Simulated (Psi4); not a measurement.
# Single-point calculation of TlCl

TlCl, computed with B3LYP/def2-TZVP, RKS, core potentials def2 (Psi4 1.11).

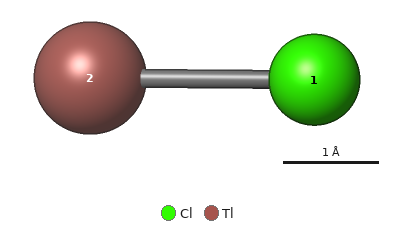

**Figure 1.** The structure (ball-and-stick view, seen at a tilt; atoms are numbered from 1 in the order of the input). Sticks mark near contacts. Bond lengths as drawn: Cl–Tl 2.48 Å.

## Input (job.inp)
```
memory 1600 MB

molecule molecule1 {
  Cl     0.000000     0.000000     0.000000
  Tl     0.000000     0.000000     2.484826
  symmetry c1
}

set basis def2-TZVP
set scf_type df
set orbital_optimizer_package ooo

E, wfn = energy("b3lyp", return_wfn=True)
```

Hardware: 1 thread of AMD EPYC 7571, 64 GiB of memory available, shared host.

Launched with:
```bash
psi4 -i job.inp -o job.out -n 1
```

## The program's output
```
Psi4 1.11 release

   => Loading Basis Set <=

    Name: DEF2-TZVP
    Role: ORBITAL
    Keyword: BASIS

    !!!  WARNING: ECP capability is in beta. Please check occupations closely.  !!!

         ---------------------------------------------------------
                                   SCF
                              RKS Reference
                        1 Threads,   1525 MiB Core
         ---------------------------------------------------------

  ==> Geometry <==

    Molecular point group: c1
    Full point group: C_inf_v

    Geometry (in Angstrom), charge = 0, multiplicity = 1:

       Center              X                  Y                   Z               Mass
    ------------   -----------------  -----------------  -----------------  -----------------
         CL           0.000000000000     0.000000000000    -2.122692440103    34.968852682000
         TL           0.000000000000     0.000000000000     0.362133559897   204.974427800000

  Running in c1 symmetry.

  Rotational constants: A = ************  B =      0.09140  C =      0.09140 [cm^-1]
  Rotational constants: A = ************  B =   2740.01386  C =   2740.01386 [MHz]
  Nuclear repulsion =   76.027965020162384

  Charge       = 0
  Multiplicity = 1
  Electrons    = 38
  Nalpha       = 19
  Nbeta        = 19

  ==> Algorithm <==

  SCF Algorithm Type is DF.
  DIIS enabled.
  MOM disabled.
  Fractional occupation disabled.
  Guess Type is SAD.
  Energy threshold   = 1.00e-06
  Density threshold  = 1.00e-06
  Integral threshold = 1.00e-12

  ==> Primary Basis <==

  Basis Set: DEF2-TZVP
    Blend: DEF2-TZVP
    Number of shells: 29
    Number of basis functions: 87
    Number of Cartesian functions: 101
    Spherical Harmonics?: true
    Max angular momentum: 3

  Core potential: DEF2-TZVP
    Number of shells: 4
    Number of ECP primitives: 26
    Number of ECP core electrons: 60
    Max angular momentum: 3

  ==> DFT Potential <==

   => LibXC <=

    Version 7.1.2

   => Composite Functional: B3LYP <=

    B3LYP Hyb-GGA Exchange-Correlation Functional

    Deriv               =              1
    GGA                 =           TRUE
    Meta                =          FALSE

    Exchange Hybrid     =           TRUE
    MP2 Hybrid          =          FALSE

   => Exchange Functionals <=

    0.0800   Slater exchange
    0.7200         Becke 88

   => Exact (HF) Exchange <=

    0.2000               HF

   => Correlation Functionals <=

    0.1900   Vosko, Wilk & Nusair (VWN5_RPA)
    0.8100   Lee, Yang & Parr

   => LibXC Density Thresholds  <==

    XC_HYB_GGA_XC_B3LYP:  1.00E-15

   => Molecular Quadrature <=

    Radial Scheme          =       TREUTLER
    Pruning Scheme         =           NONE
    Nuclear Scheme         =       TREUTLER

    Blocking Scheme        =         OCTREE
    BS radius alpha        =              1
    Pruning alpha          =              1
    Radial Points          =             75
    Spherical Points       =            302
    Total Points           =          42675
    Total Blocks           =            418
    Max Points             =            255
    Max Functions          =             82
    Weights Tolerance      =       1.00E-15

   => Loading Basis Set <=

    Name: (DEF2-TZVP AUX)
    Role: JKFIT
    Keyword: DF_BASIS_SCF

  ==> Integral Setup <==

  DFHelper Memory: AOs need 0.024 GiB; user supplied 1.033 GiB.
  SCF_SUBTYPE=INCORE selected. In-core MEM_DF algorithm will be used.
  Using in-core AOs.

  ==> MemDFJK: Density-Fitted J/K Matrices <==

    J tasked:                   Yes
    K tasked:                   Yes
    wK tasked:                   No
    Memory [MiB]:              1057
    Algorithm:                 Core
    Schwarz Cutoff:           1E-12
    Mask sparsity (%):       1.2683
    Fitting Condition:        1E-10

   => Auxiliary Basis Set <=

  Basis Set: (DEF2-TZVP AUX)
    Blend: DEF2-UNIVERSAL-JKFIT
    Number of shells: 91
    Number of basis functions: 379
    Number of Cartesian functions: 516
    Spherical Harmonics?: true
    Max angular momentum: 6

  Cached 100.0% of DFT collocation blocks in 0.085 [GiB].

  Minimum eigenvalue in the overlap matrix is 1.0111618175E-02.
  Reciprocal condition number of the overlap matrix is 2.6780882471E-03.
    Using symmetric orthogonalization.

  ==> Pre-Iterations <==

  SCF Guess: Superposition of Atomic Densities via on-the-fly atomic UHF (no occupation information).

   -------------------------
    Irrep   Nso     Nmo
   -------------------------
     A         87      87
   -------------------------
    Total      87      87
   -------------------------

  ==> Iterations <==

                           Total Energy        Delta E     RMS |[F,P]|

   @DF-RKS iter SAD:  -631.82500137047896   -6.31825e+02   0.00000e+00
   @DF-RKS iter   1:  -632.75370273824183   -6.32754e+02   6.48054e-03 ADIIS+DIIS
   @DF-RKS iter   2:  -632.75370273824183    0.00000e+00   7.50951e-03 EDIIS+DIIS
   @DF-RKS iter   3:  -632.88413021955012   -1.30427e-01   1.41436e-03 EDIIS+DIIS
   @DF-RKS iter   4:  -632.89159781419858   -7.46759e-03   3.02828e-04 EDIIS+DIIS
   @DF-RKS iter   5:  -632.89184584984400   -2.48036e-04   9.45123e-05 ADIIS+DIIS
   @DF-RKS iter   6:  -632.89186201776590   -1.61679e-05   3.02687e-05 DIIS
   @DF-RKS iter   7:  -632.89186617424059   -4.15647e-06   1.24674e-05 DIIS
   @DF-RKS iter   8:  -632.89186666116041   -4.86920e-07   3.81039e-06 DIIS
   @DF-RKS iter   9:  -632.89186672980350   -6.86431e-08   2.38226e-07 Converged
  Energy and wave function converged.

  ==> Post-Iterations <==

   Electrons on quadrature grid:
      Ntotal   =   38.0000029980 ; deviation = 2.998e-06

    Orbital Energies [Eh]
    ---------------------

    Doubly Occupied:

       1A   -101.459224     2A     -9.391836     3A     -7.148873
       4A     -7.146945     5A     -7.146945     6A     -5.026668
       7A     -3.000470     8A     -3.000470     9A     -2.993443
      10A     -0.757977    11A     -0.655698    12A     -0.655697
      13A     -0.649653    14A     -0.649653    15A     -0.642883
      16A     -0.412499    17A     -0.281036    18A     -0.281036
      19A     -0.267893

    Virtual:

      20A     -0.074438    21A     -0.074438    22A     -0.012020
      23A      0.075724    24A      0.075724    25A      0.100098
      26A      0.152360    27A      0.153492    28A      0.153492
      29A      0.180399    30A      0.180399    31A      0.207271
      32A      0.361126    33A      0.402340    34A      0.402340
      35A      0.472205    36A      0.472218    37A      0.474381
      38A      0.491572    39A      0.491572    40A      0.554403
      41A      0.554403    42A      0.660169    43A      0.672339
      44A      0.672339    45A      0.694208    46A      0.694209
      47A      0.804243    48A      0.820366    49A      0.820366
      50A      0.821021    51A      0.821021    52A      0.858719
      53A      0.858719    54A      0.897185    55A      1.187295
      56A      1.776646    57A      1.776723    58A      1.861932
      59A      1.861932    60A      1.901226    61A      2.039165
      62A      2.039180    63A      2.059113    64A      2.059113
      65A      2.063582    66A      2.063582    67A      2.135053
      68A      2.135053    69A      2.170382    70A      2.186212
      71A      2.186212    72A      2.268762    73A      2.273261
      74A      2.273261    75A      2.356112    76A      2.371445
      77A      2.371445    78A      2.907954    79A     10.737409
      80A     10.737409    81A     10.855890    82A     24.830492
      83A     34.714006    84A     35.565799    85A     35.565799
      86A     35.725239    87A    127.412376

    Final Occupation by Irrep:
              A
    DOCC [    19 ]
    NA   [    19 ]
    NB   [    19 ]

  @DF-RKS Final Energy:  -632.89186672980145

   => Energetics <=

    Nuclear Repulsion Energy =             76.0279650201623838
    One-Electron Energy =               -1089.8842485291304456
    Two-Electron Energy =                 415.9853386652017662
    DFT Exchange-Correlation Energy =     -35.0209218860351328
    Empirical Dispersion Energy =           0.0000000000000000
    VV10 Nonlocal Energy =                  0.0000000000000000
    Total Energy =                       -632.8918667298014498

Computation Completed

Properties will be evaluated at   0.000000,   0.000000,   0.000000 [a0]

Properties computed using the SCF density matrix

 Multipole Moments:

 ------------------------------------------------------------------------------------
     Multipole            Electronic (a.u.)      Nuclear  (a.u.)        Total (a.u.)
 ------------------------------------------------------------------------------------

 L = 1.  Multiply by 2.5417464519 to convert [e a0] to [Debye]
 Dipole X            :         -0.0000003            0.0000000           -0.0000003
 Dipole Y            :         -0.0000021            0.0000000           -0.0000021
 Dipole Z            :         55.5122173          -53.8212269            1.6909904
 Magnitude           :                                                    1.6909904

 ------------------------------------------------------------------------------------

	total time  =          6 seconds =       0.10 minutes

    Psi4 run time: 0:00:05.62
```

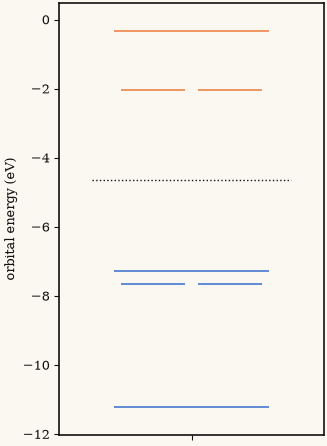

**Figure 2.** Orbital energies near the frontier; the dotted line parts filled from empty levels, and levels within 0.02 eV of each other stand side by side. Highest filled −7.29 eV, lowest empty −2.03 eV, 5.26 eV apart.

## Summary

```tsv
quantity	value
outcome	converged
total energy	−632.891867 hartree
basis functions	87
HOMO	−7.29 eV
LUMO	−2.03 eV
dipole moment	4.30 D
wall time	8.1 s
peak memory	0.28 GiB
```
